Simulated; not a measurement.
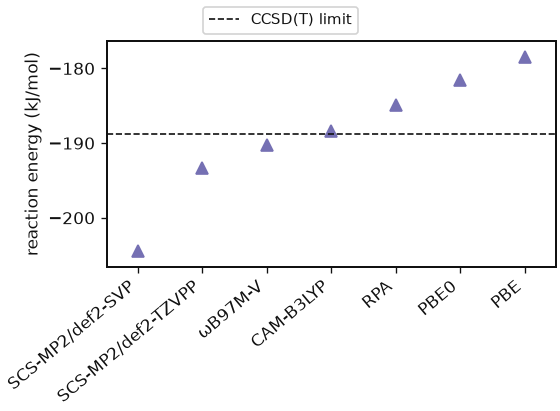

Electronic reaction energy of B₂H₂F₂ (FBBF) + C₂H₇N (CNC) → C₂H₇BFN (CN(C)BF) + BH₂F (BF) (SMILES in brackets) at several levels (functionals in def2-TZVPP unless a basis is named), isolated molecules at PBE0-D4 triple-zeta geometries, minima by their frequencies, no zero-point or thermal terms. The line is frozen-core CCSD(T) at the basis limit (MP2 extrapolated from triple and quadruple zeta, plus CCSD(T) less MP2 in a smaller set). RPA holds a correlation term that converges slowly with the basis, so part of the distance to the limit is basis error. No dispersion term is added to CAM-B3LYP, PBE0 and PBE. The distance of SCS-MP2/def2-SVP and SCS-MP2/def2-TZVPP to the limit includes basis error.

What do zero-point energy and temperature add?

Answer. Zero-point change −1.2 kJ/mol; at 298.15 K and 1 bar the CCSD(T) limit plus thermal terms gives an enthalpy of reaction of −190.5 and a free energy of −184.6 kJ/mol (harmonic PBE0-D4 modes, ideal gas).

What range do the values span, the line included?

Answer. From −204.5 kJ/mol (SCS-MP2/def2-SVP) to −178.4 kJ/mol (PBE).

Note: one conformer of each flexible molecule.
